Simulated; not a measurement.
A series of calculations on C$_{2}$H$_{6}$FNO$_{2}$

## 1. Relaxation

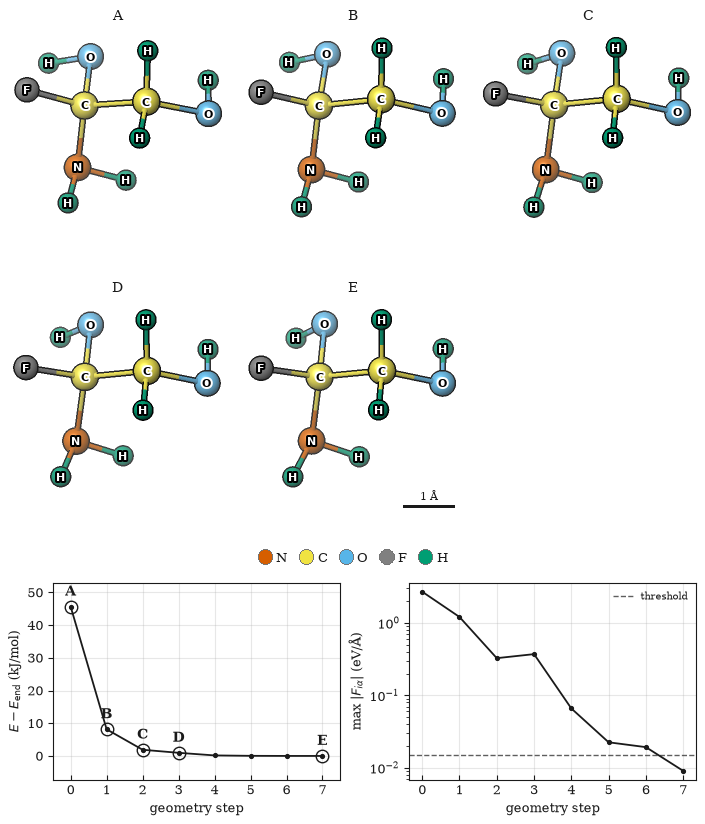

Frames of a relaxation of C₂H₆FNO₂, marked on the history of the run. A ball-and-stick model, seen at a tilt.

The run was meant to prepare an end point of a later path (inversion) calculation, from a guessed geometry; whether the relaxed structure still is that end point isn't judged here.

Computed with RKS BLYP-D4/def2-SVP. Settings: no spin polarisation; force threshold 0.015 eV/Å; at most 40 steps.

> What happens along the run?

An H atom moves most after the best rigid fit: 0.28 Å. Largest moves by element: H 0.28 Å, F 0.20 Å, O 0.12 Å, C 0.06 Å, N 0.05 Å. Some distances before and after: C–N 1.378 → 1.449 Å, C–F 1.350 → 1.407 Å, H–N 0.972 → 1.028 Å, C–H 1.076 → 1.107 Å. Bond angles that change, for instance: O–C–F 105.7° → 110.6°, O–C–H 109.1° → 113.0°, O–C–C 110.2° → 106.6°. Among other motions, groups turn about C–O by about 25°. The energy falls by 45.7 kJ/mol in 7 geometry steps. The largest force component goes from 2.7 to 0.0091 eV/Å. From step 0 to 1: an H atom moves most (0.13 Å), energy −37.5 kJ/mol. From step 1 to 2: an H atom moves most (0.08 Å), energy −6.25 kJ/mol. From step 2 to 3: an H atom moves most (0.08 Å), energy −0.93 kJ/mol. From step 3 to 7: an H atom moves most (0.07 Å), energy −0.96 kJ/mol.

## 2. Relaxation

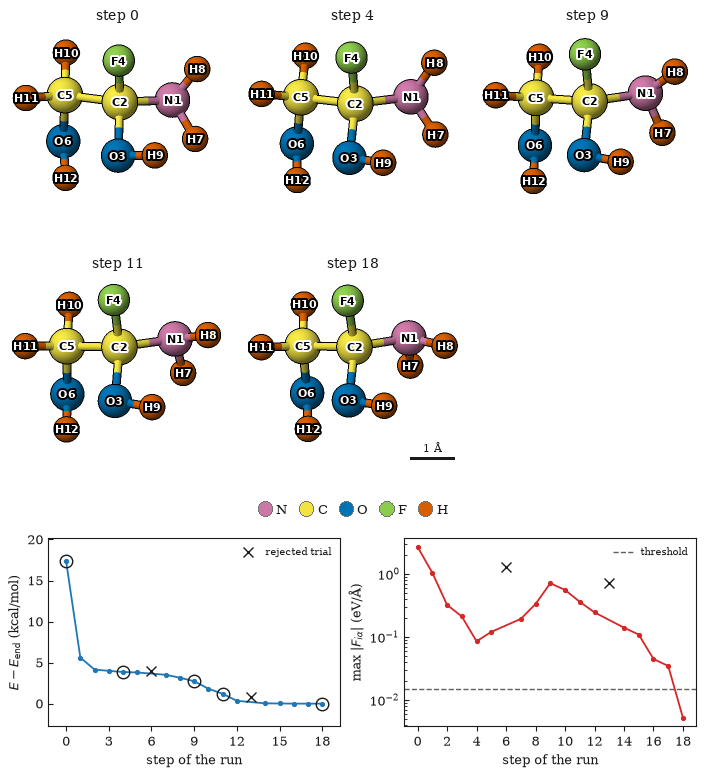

Frames of a relaxation of C₂H₆FNO₂, marked on the history of the run. Style: ball-and-stick. Shown at a tilt.

The run was meant to prepare an end point of a later path (inversion) calculation, from a guessed geometry; whether the relaxed structure still is that end point isn't judged here.

These are results of an electronic-structure code, RKS BLYP-D4/def2-SVP, not measurements. (no spin polarisation; force threshold 0.015 eV/Å; at most 40 steps)

What happens along the run?

Answer. The atom that moves furthest after the best rigid fit is H7 (1.18 Å). By element the largest moves are H 1.18 Å, N 0.25 Å, O 0.23 Å, F 0.23 Å, C 0.12 Å. Among the contacts that change: N1–H8 0.972 → 1.028 Å, N1–C2 1.378 → 1.432 Å, C2–F4 1.350 → 1.403 Å, C2–O3 1.389 → 1.420 Å. Among the angles between lasting bonds that change: N1–C2–O3 107.0° → 116.2°, H7–N1–H8 103.9° → 109.5°, O3–C2–C5 110.2° → 105.3°. Among other motions, groups turn about N1–C2 by about 75°. After 16 accepted moves (18 points after the start) the energy has fallen by 17.4 kcal/mol. The largest force component goes from 2.7 to 0.0052 eV/Å. The line search rejected the trial steps at points 6, 13 of the run, counted from 0. From step 0 to 4: H7 moves most (0.26 Å), energy −13.5 kcal/mol. From step 4 to 9: H7 moves most (0.37 Å), energy −1.13 kcal/mol. From step 9 to 11: H atoms move most (0.37 Å), energy −1.52 kcal/mol. From step 11 to 18: H7 moves most (0.28 Å), energy −1.21 kcal/mol.

| step | E − E(0), kcal/mol | largest force component, eV/Å | note |
| --- | --- | --- | --- |
| 0 | 0.00 | 2.6920 |  |
| 1 | -11.74 | 1.0458 |  |
| 2 | -13.22 | 0.3231 |  |
| 3 | -13.36 | 0.2117 |  |
| 4 | -13.50 | 0.0854 |  |
| 5 | -13.57 | 0.1203 |  |
| 6 | -13.33 | 1.2919 | rejected |
| 7 | -13.84 | 0.1933 |  |
| 8 | -14.20 | 0.3333 |  |
| 9 | -14.63 | 0.7122 |  |
| 10 | -15.54 | 0.5584 |  |
| 11 | -16.16 | 0.3614 |  |
| 12 | -17.02 | 0.2457 |  |
| 13 | -16.55 | 0.7119 | rejected |
| 14 | -17.32 | 0.1403 |  |
| 15 | -17.34 | 0.1092 |  |
| 16 | -17.36 | 0.0447 |  |
| 17 | -17.36 | 0.0346 |  |
| 18 | -17.36 | 0.0052 |  |

## 3. Path

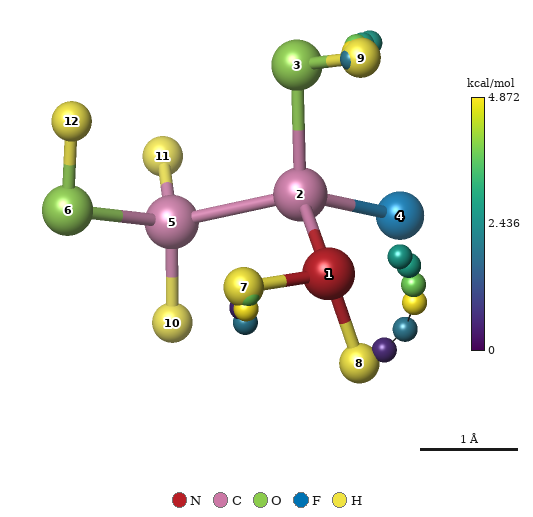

A search for the minimum-energy path of C2H6FNO2 by the nudged elastic band. Images are numbered from 0 (start) to 6 (end). The start is drawn whole; smaller spheres mark the moving atoms (H) in the later images, joined by lines and coloured by the energy of the image relative to the start. Style: ball-and-stick. Shown at a tilt.

The calculation used RKS BLYP-D4/def2-SVP.

Input file:
```yaml
crystal:
  periodic: [false, false, false]
  atoms:
    - { symbol: "N", position_ang: [-1.39837, 0.139984, 0.537115] }
    - { symbol: C, position_ang: [0.023506, -0.134706, 0.596773] }
    - { symbol: O, position_ang: [0.69862, 1.011631, 1.016538] }
    - { symbol: F, position_ang: [0.194232, -1.178115, 1.524716] }
    - { symbol: C, position_ang: [0.682429, -0.576189, -0.724752] }
    - { symbol: O, position_ang: [0.462626, 0.408345, -1.730132] }
    - { symbol: H, position_ang: [-1.587591, 0.618224, -0.356573] }
    - { symbol: H, position_ang: [-1.921815, -0.74509, 0.524802] }
    - { symbol: H, position_ang: [0.082889, 1.462965, 1.633357] }
    - { symbol: H, position_ang: [0.210921, -1.517503, -1.068207] }
    - { symbol: H, position_ang: [1.763112, -0.774787, -0.538063] }
    - { symbol: H, position_ang: [0.866342, 1.23014, -1.381574] }
basis:
  gaussian: { orbitals: def2-SVP }
hamiltonian:
  xc: blyp
  dispersion: d4
neb:
  order_check: false
  images: 5
  f_tol: 0.05
  max_iterations: 60
  initial_path: idpp
  final_atoms:
    - { symbol: "N", position_ang: [-1.42847194, -0.22877712, 0.2970653] }
    - { symbol: C, position_ang: [-0.01492737, -0.2415975, 0.52637428] }
    - { symbol: O, position_ang: [0.55580037, 0.97306441, 0.99175718] }
    - { symbol: F, position_ang: [0.25707604, -1.23126479, 1.48252313] }
    - { symbol: C, position_ang: [0.7425554, -0.57455054, -0.77136643] }
    - { symbol: O, position_ang: [0.51850033, 0.42900575, -1.75543976] }
    - { symbol: H, position_ang: [-1.6231382, 0.33373206, -0.54107239] }
    - { symbol: H, position_ang: [-1.95116581, 0.15382709, 1.0950409] }
    - { symbol: H, position_ang: [0.01632729, 1.29732591, 1.74032903] }
    - { symbol: H, position_ang: [0.35945201, -1.53160556, -1.17159793] }
    - { symbol: H, position_ang: [1.81780143, -0.69953271, -0.51029043] }
    - { symbol: H, position_ang: [0.82709146, 1.265272, -1.34932287] }
```

Run as
```bash
dft run input.yaml --threads 2 --pin off --max-ram 3072MiB --backend cpu --events-out ev --progress --plain --runs-dir out
```

### What moves, how far, and at what cost in energy?

The motion is an umbrella inversion at N1. No bond forms or breaks between the ends. Bond angles that change up to the highest image, for instance: H7–N1–H8 107.2° → 121.4°, C2–N1–H7 107.7° → 118.4°. Forward barrier 4.87 kcal/mol, backward barrier 2.21 kcal/mol, with image 3 at the top; the reaction energy is +2.66 kcal/mol. The band converged in 6 iterations, with a climbing image at the top. At the top, the vibrational analysis gives one imaginary mode (544i cm⁻¹), as a transition state must have.

Cost: 85 s on 2 threads of Arm Neoverse V1, with other jobs on the host, peak memory 0.15 GiB.
